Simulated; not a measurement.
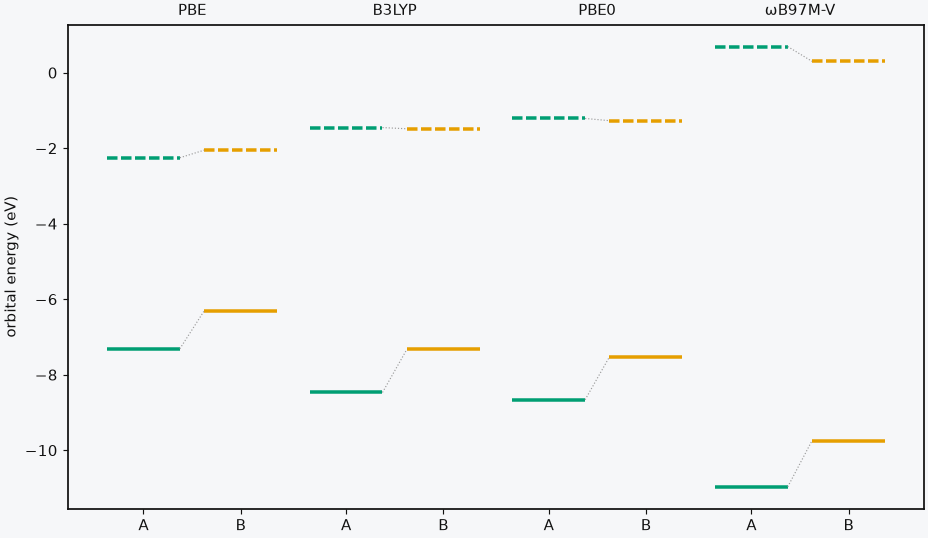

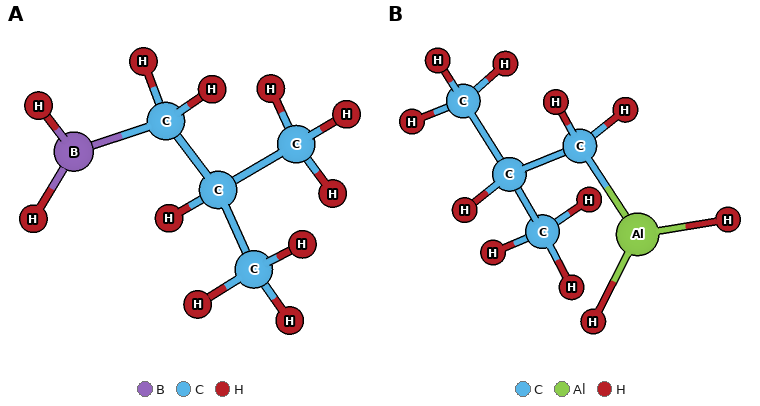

One change: A, C₄H₁₁B (SMILES BCC(C)C), becomes B, C₄H₁₁Al (SMILES CC(C)[CH2][AlH2]). BH₂ on C is replaced by AlH₂. HOMO (solid) and LUMO (dashed) computed in def2-TZVPP at PBE0-D4/def2-TZVP geometries, both minima by their frequencies, gas phase. Empty levels above zero depend strongly on the basis.

What does the change do to HOMO and LUMO?

PBE: the HOMO rises by 1.00 eV, the LUMO rises by 0.20 eV, and the separation goes from 5.06 to 4.26 eV. B3LYP: the HOMO rises by 1.14 eV, the LUMO falls by 0.03 eV, and the separation goes from 7.02 to 5.84 eV. PBE0: the HOMO rises by 1.14 eV, the LUMO falls by 0.06 eV, and the separation goes from 7.45 to 6.26 eV. ωB97M-V: the HOMO rises by 1.23 eV, the LUMO falls by 0.39 eV, and the separation goes from 11.66 to 10.04 eV.

Do the functionals agree on the effect?

Not on every direction; the HOMO shift lies between 1.00 and 1.23 eV and the LUMO shift between −0.39 and 0.20 eV, while the separations themselves differ by up to 6.6 eV between functionals.

Known limits of this run: one conformer of each flexible molecule.
